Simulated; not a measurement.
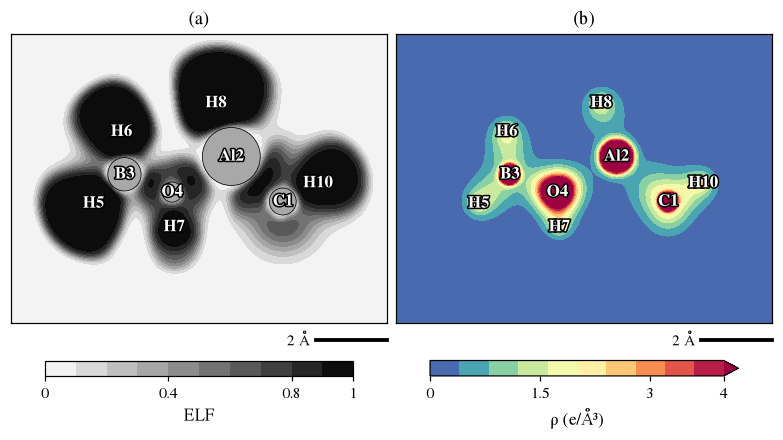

The picture shows: CH7AlBO (SMILES B[OH+][AlH][CH3]) (charge +1). (a) electron localisation function; (b) electron density on the plane of atoms Al2, O4 and B3. Grey discs cover the atomic cores in the ELF map.

Geometry: r2SCAN-D4/def2-SVP.

Computed with isolated molecule in a Gaussian basis; Kohn-Sham density functional theory, functional PBE0.

The calculation's input:

```
crystal:
  periodic: [false, false, false]
  atoms:
    - {symbol: C, position_ang: [-0.387156, 1.928075, 0.446707]}
    - {symbol: Al, position_ang: [-1.430763, 0.548001, 1.260466]}
    - {symbol: B, position_ang: [-2.121641, -2.210138, 0.213685]}
    - {symbol: O, position_ang: [-1.472966, -0.956889, 0.046460]}
    - {symbol: H, position_ang: [-2.004566, -2.991340, -0.682074]}
    - {symbol: H, position_ang: [-2.713824, -2.334102, 1.243413]}
    - {symbol: H, position_ang: [-0.993478, -0.872368, -0.800753]}
    - {symbol: H, position_ang: [-2.275923, 0.092161, 2.488544]}
    - {symbol: H, position_ang: [-0.816056, 2.267369, -0.512752]}
    - {symbol: H, position_ang: [-0.326318, 2.812644, 1.102059]}
    - {symbol: H, position_ang: [0.649407, 1.605910, 0.243594]}
basis:
  gaussian:
    orbitals: def2-TZVPD
total_charge: 1
magnetization:
  spin_polarized: false
  initial_magnetization: 0
hamiltonian:
  xc: {name: PBE0}
output: {forces: true, orbitals: {seedname: orbitals}}
```

Command:

```sh
dft run input.yaml --threads 2 --pin off --max-ram 4350MiB --events-out events.jsonl --progress --plain --runs-dir runs
```

### Interpret the plot.

The plane passes through C, Al, B, O and H nuclei. B–O (1.42 Å): the density is about 1.8 e/Å³ at the midpoint; the ELF peaks at about 0.90 between the atoms: a shared but strongly polarised pair. C–Al (1.91 Å): ρ at the midpoint is about 0.77 e/Å³; the ELF peaks at about 0.95 between the atoms; a shared but strongly polarised pair. Al–O (1.93 Å): ρ at the midpoint is about 0.52 e/Å³; the ELF peaks at about 0.90 in the valence shell of O, 0.6 Å from its nucleus, and is about 0.55 at the midpoint. O–H (0.98 Å): ρ is about 3.8 e/Å³ halfway; the ELF climbs to about 1 towards the hydrogen, as it does in any bond to H; an ordinary covalent bond to hydrogen. C–H (1.10 Å): ρ is about 1.9 e/Å³ halfway; the ELF climbs to about 1 towards the hydrogen (a covalent bond by its length).

Cost: the run behind this (11 atoms in its input) took 6 s (wall time) on 2 threads of Arm Neoverse V1. The host was shared, and the program was a development build.
